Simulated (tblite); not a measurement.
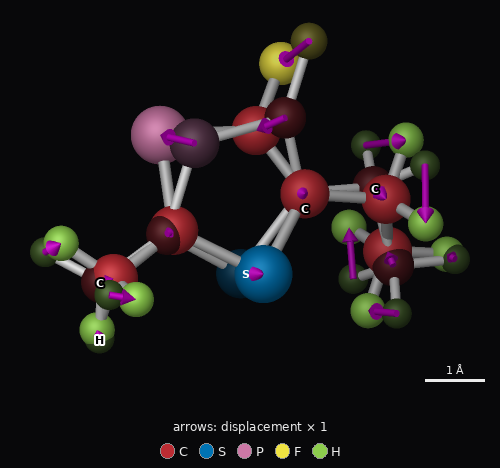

This is a relaxation of C6H8FPS. The starting structure is drawn faded, the final one solid; purple arrows show the displacements, at their true length. The two geometries are superimposed by the best rigid fit.

A ball-and-stick model, seen at a tilt.

These are results of GFN2-xTB geometry optimisation, gas phase (tblite), not measurements. 

**What did the optimiser do to the structure, and how much energy did it gain?**

The energy falls by 2.636 eV in 172 geometry steps. The atom that moves furthest after the best rigid fit is an H atom (1.28 Å). Largest moves by element: H 1.28 Å, F 1.23 Å, P 0.92 Å, S 0.74 Å, C 0.68 Å. Near-neighbour distances that change, for instance: P–S 2.623 → 2.948 Å, C–P 1.613 → 1.711 Å, C–P 1.874 → 1.776 Å, C–C 1.419 → 1.357 Å. Bond angles that change, for instance: C–C–F 145.3° → 120.0°, C–P–C 115.9° → 91.8°, C–C–P 98.5° → 120.4°. Among other motions, torsion angles change about C–C by about 75°, C–C by about 50°.
